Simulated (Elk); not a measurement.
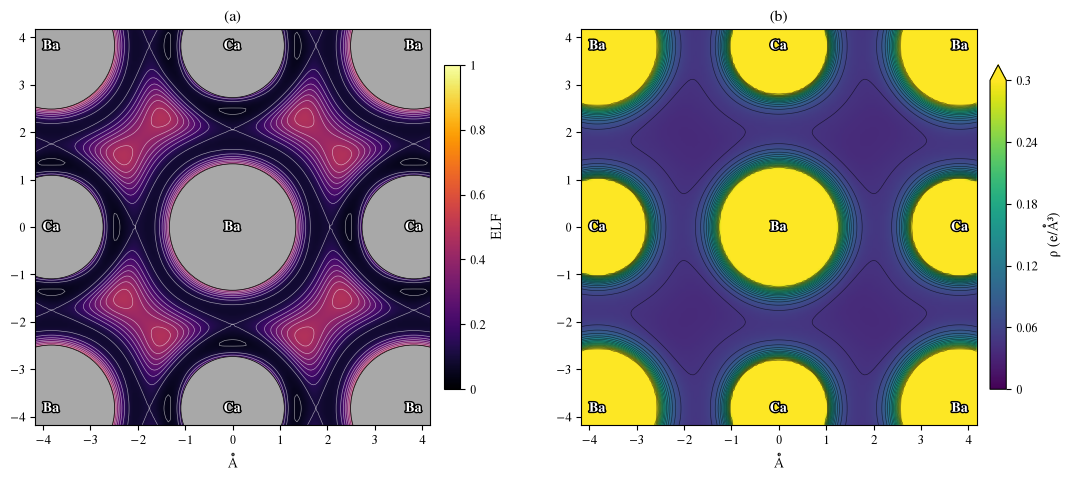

Figure. BaCa. (a) ELF; (b) total electron density on the (001) plane of the conventional cell. Grey discs cover the atomic cores in the ELF map.

Space group Fm-3m; a generated structure, not necessarily the stable one.

Theory: Kohn-Sham DFT of a periodic cell, PBEsol, APW+lo converged (Elk 11.2.3 (patched build)).

```
Ba Ca
1.0
     7.64534    0.00000    0.00000
     0.00000    7.64534    0.00000
     0.00000    0.00000    7.64534
Ba Ca
4 4
Direct
  0.50000 0.00000 0.00000
  0.00000 0.50000 0.00000
  0.00000 0.00000 0.50000
  0.50000 0.50000 0.50000
  0.00000 0.00000 0.00000
  0.50000 0.50000 0.00000
  0.50000 0.00000 0.50000
  0.00000 0.50000 0.50000
```

Q: Describe what can be read from this map.

A:
- The plane passes through Ba and Ca nuclei.
- Ba–Ca (3.82 Å): the density is about 0.05 e/Å³ at the midpoint; the ELF is about 0.10 at the midpoint (no shared electron pair shows on this line).
- Between the atoms the lowest density in this plane is 0.04 e/Å³.

Time and hardware: the PBEsol band structure behind this (2 atoms in its input) took 3 min of wall time on 2 threads of Arm Neoverse V2. The command was `OMP_NUM_THREADS=2 elk`. The host was shared with other jobs, which can slow a run.
